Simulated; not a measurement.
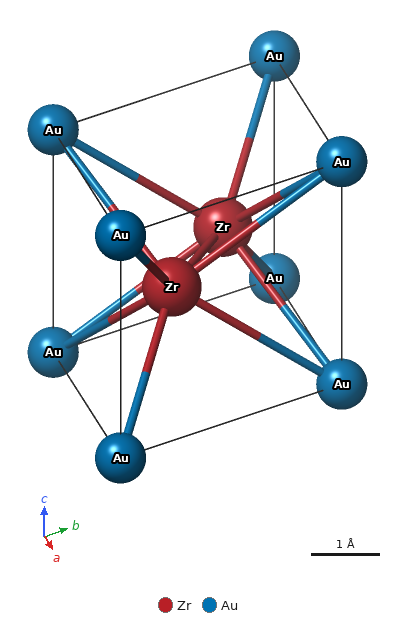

Figure 1. The structure (ball-and-stick view of the cell of the calculation, seen at an oblique angle).

Zr$_{2}$Au: single-point calculation

- system: Zr$_{2}$Au (P6/mmm, 3 atoms in the cell)
- method: DFT PBE, scalar-relativistic, plane waves, PAW, no spin polarisation

The structure was made by swapping elements on the sites of another compound; it need not be a known phase. It belongs to a series of runs on one base structure; here: ThCu2 type (P6/mmm, No. 191).

Output
```
Engine: dft, x86_64-unknown-linux-gnu
Pseudopotentials: kind: paw
Pseudopotential: Zr, paw, valence charge 12, recommended cutoff 420 eV (normal), Zr.paw
Pseudopotential: Au, paw, valence charge 19, recommended cutoff 420 eV (normal), Au.paw
Functional definition: PBE
  parameter kappa = 0.804
  parameter beta = 0.06672455060314922
  exchange = pbe_x(kappa = kappa, mu = beta*pi^2/3)
  correlation = pbe_c(beta = beta)
Crystal: 3 atoms, lattice volume = 60.709 Å³
Basis set: ecut = 420 eV, 1169 PW (Γ), exchange–correlation on 60×60×48 points (8 copies of the dense FFT grid, shifted against one another)
Bands: 26, of which v1, the nominal top of the filled ones, is band 22 counted from 1 (21 counted from 0)
Symmetry: 24 space group operations
Space group: P6/mmm (ITA 191), of the structure as read, at distance tolerance 3.9e-5 Å
k-points: 28 of 216
Non-local potential: Zr, projectors of the file, l = 0: 3, l = 1: 2, l = 2: 2, l = 3: 2
Non-local potential: Au, projectors of the file, l = 0: 3, l = 1: 2, l = 2: 2, l = 3: 1
PAW form: soft (Blöchl's): semilocal exchange-correlation on the pseudo side does not see the compensation charge
PAW one-centre angular grid: Zr, 590 points (default); XC on 64 Gauss nodes
PAW one-centre angular grid: Au, 590 points (default); XC on 64 Gauss nodes
Initial density: superposition of atomic densities (neutral atoms: chi_scale 0, normalization atom), corrected by the library's trained network
Initial wavefunctions: pseudopotential atomic-orbital guess
Functional: x = pbe(κ = 0.804, μ = 0.2195149727645171), c = pbe(β = 0.06672455060314922)
SCF iter   1: F=—  HF=-21515.912033 eV  |F-HF|=—  |Δ(HF+E_count)|=         —  Δρ=1.00e-2  dr2=7.32e-2  ethr=1.77e-3  ⟨swp⟩=4.0  Hψ=2495  notcnv=0
preconditioner: auto → Kerker (q_TF=auto, 2.576 Å⁻¹)  [metal: Δε(μ)=0.005 eV  Ē_g=5.152 eV  σ=0.100 eV  W_gap=0.03  n_scr=20 (ndim 8)  ℏωp=20.8 eV  f_vac=0.000  D(μ)=6.04/eV (n_scr^D=70)]
SCF iter   2: F=—  HF=-21515.904192 eV  |F-HF|=—  |Δ(HF+E_count)|=   7.84e-3  Δρ=5.33e-3  dr2=2.00e-2  ethr=1.70e-4  ⟨swp⟩=1.0  Hψ=952  notcnv=0
SCF iter   3: F=—  HF=-21515.901445 eV  |F-HF|=—  |Δ(HF+E_count)|=   2.75e-3  Δρ=1.06e-3  dr2=7.27e-4  ethr=4.66e-5  ⟨swp⟩=2.4  Hψ=954  notcnv=0
SCF iter   4: F=—  HF=-21515.901454 eV  |F-HF|=—  |Δ(HF+E_count)|=   9.04e-6  Δρ=3.24e-4  dr2=6.00e-5  ethr=1.69e-6  ⟨swp⟩=2.0  Hψ=954  notcnv=0
SCF iter   5: F=—  HF=-21515.901461 eV  |F-HF|=—  |Δ(HF+E_count)|=   7.17e-6  Δρ=7.49e-5  dr2=3.03e-6  ethr=1.40e-7  ⟨swp⟩=2.2  Hψ=1066  notcnv=0
SCF iter   6: F=—  HF=-21515.901461 eV  |F-HF|=—  |Δ(HF+E_count)|=   1.47e-7  Δρ=1.53e-5  dr2=2.17e-7  ethr=7.05e-9  ⟨swp⟩=2.3  Hψ=994  notcnv=0
SCF iter   7: F=-21515.901461 eV  HF=-21515.901461 eV  |F-HF|=3.41e-9  |Δ(HF+E_count)|=   2.80e-8  Δρ=3.62e-6  dr2=1.09e-8  ethr=2.33e-10  ⟨swp⟩=5.5  Hψ=2509  notcnv=0
SCF 1 converged in 7 iterations: F = -21515.901461 eV  dr2 = 1.09e-8
  greatest PAW one-centre occupation: 1.000 electrons in one spin orbital (limit 2), on the Au atom at site 2 (counted from 0), in its partial waves of l = 0
SCF converged after 7 iterations
Free energy (F): -21515.901461 eV
Harris-Foulkes:  -21515.901461 eV  (|F-HF|=3.41e-9)
Internal energy: -21515.873115 eV  (E = F + TS)
E sigma→0 (E₀):  -21515.887288 eV
Entropy (-TS):   -0.028346 eV (-9.449 meV/atom)
Fermi energy:    16.428929 eV
--- Per-component energies (eV) ---
  E_band       = -427.115270
  E_kinetic    = 1276.243057
  E_local      = -3348.114015  (includes V_loc(G=0)·N_el)
  E_nonlocal   = 234.960461
  E_hartree    = 1295.719779
  E_xc         = -553.538432
  E_vxc        = -660.278585  (∫ρ·V_xc dr)
  E_paw        = -15614.259898  (= ΣΔE_a)
  E_vpaw       = -521.366960  (= ΣTr[D̂ρ^β])
  E_aug_tail   = 0.001434  (compensation charges beyond the density's cutoff)
  E_ewald      = -4806.885501
  E_smearing   = -0.028346  (= −TS)
  E_closure    = -0.000000  (closes the sum)
  Σ components = -21515.901461   (vs F -21515.901461, Δ=0.00e0)
--- Forces (eV/Å), atoms counted from 1 ---
  atom   1  Zr    -0.00000000    -0.00000000     0.00000000
  atom   2  Zr     0.00000000     0.00000000    -0.00000000
  atom   3  Au    -0.00000000     0.00000000     0.00000000
  max |Σ_I F_I| component: 1.85e-17 eV/Å
--- Stress (GPa, compression-positive) ---
       12.378090       0.000000      -0.000000
        0.000000      12.378090      -0.000000
       -0.000000      -0.000000     -14.368368
  P = ⅓ Tr σ = 3.4626 GPa (34.626 kbar)
--- Band table (eV; the first three rows and the last of 28) ---
  k-point 0: bands = ["-89.4736", "-40.8784", "-40.8784", "-40.8083", "-32.4877", "-31.7614", "-11.3340", "-11.3340", "-10.2943", "-9.7141", "-9.4395", "-9.4395", "9.4422", "11.1698", "11.9837", "11.9837", "12.1620", "12.1620", "15.9002", "15.9002", "15.9456", "17.1489", "17.1489", "17.9455", "18.0900", "18.0900"]
  k-point 1: bands = ["-89.4736", "-40.8783", "-40.8783", "-40.8105", "-32.4836", "-31.7582", "-11.3270", "-11.3270", "-10.3582", "-9.7577", "-9.4366", "-9.4366", "9.9087", "11.4219", "11.8182", "11.8182", "11.9505", "11.9505", "15.9784", "16.3094", "16.3094", "17.0492", "17.0492", "18.1855", "18.1855", "18.6137"]
  k-point 2: bands = ["-89.4736", "-40.8779", "-40.8779", "-40.8149", "-32.4753", "-31.7519", "-11.3128", "-11.3128", "-10.4835", "-9.8439", "-9.4308", "-9.4308", "11.1081", "11.5032", "11.5032", "11.6031", "11.6031", "12.0340", "15.3909", "16.9351", "16.9351", "17.2041", "17.2041", "18.3049", "18.3049", "19.4960"]
  k-point 27: bands = ["-89.4735", "-40.8780", "-40.8780", "-40.8168", "-32.1213", "-32.1213", "-11.5686", "-10.3681", "-10.3681", "-10.2184", "-10.2184", "-9.0830", "11.5222", "11.6363", "11.6363", "12.1429", "12.1429", "13.3813", "13.3871", "15.0485", "15.0485", "16.5584", "16.5584", "19.3866", "19.9205", "20.8187"]
```

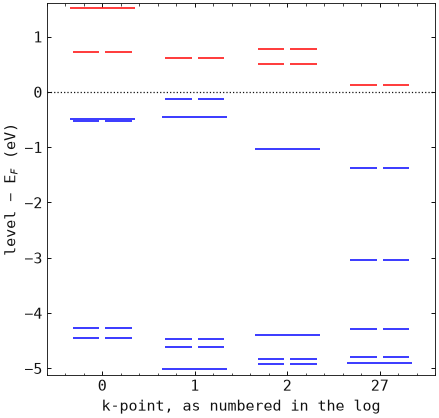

Figure 2. Kohn–Sham levels near the Fermi level (dotted) at the few k-points that the log prints; levels within 0.02 eV of each other stand side by side. The system is metallic on the full mesh.

This output came from the following input.

The input
```yaml
crystal:
  lattice:
    - [4.4612997015, 0.0, 0.0]
    - [-2.2306498507, 3.8635988754, 0.0]
    - [0.0, 0.0, 3.5220790658]
  atoms:
    - { symbol: Zr, position: [0.3333333333, 0.6666666667, 0.5] }
    - { symbol: Zr, position: [0.6666666667, 0.3333333333, 0.5] }
    - { symbol: Au, position: [0.0, 0.0, 0.0] }
basis:
  ecutwfc: 420
kpoints:
  mp_grid: { grid: [6, 6, 6] }
hamiltonian:
  xc: pbe
scf:
  occupations: { method: gaussian, width: 0.1 }
  lower_state_search: "off"
output:
  forces: true
  stress: true
  eigenvalues: true
```

Launched with:
```bash
dft run input.yaml --threads 1 --pin off --max-ram 2560MiB --backend cpu --events-out ev --progress --plain --runs-dir out
```

Summary

```csv
quantity,value
outcome,converged
space group (tolerance 0.01 Å),P6/mmm (191)
electrons treated,43
free energy,−21515.9015 eV
Fermi energy,16.429 eV
gap on the k-point mesh,none (metallic)
pressure,3.46 GPa
largest force (length of the vector),under 0.001 eV/Å
hardware,"1 thread of Intel Xeon (Sapphire Rapids), 32 GiB of memory available, shared host"
wall time,1.6 s
peak memory,0.41 GiB
```

Spin–orbit coupling is left out, which matters for Au.
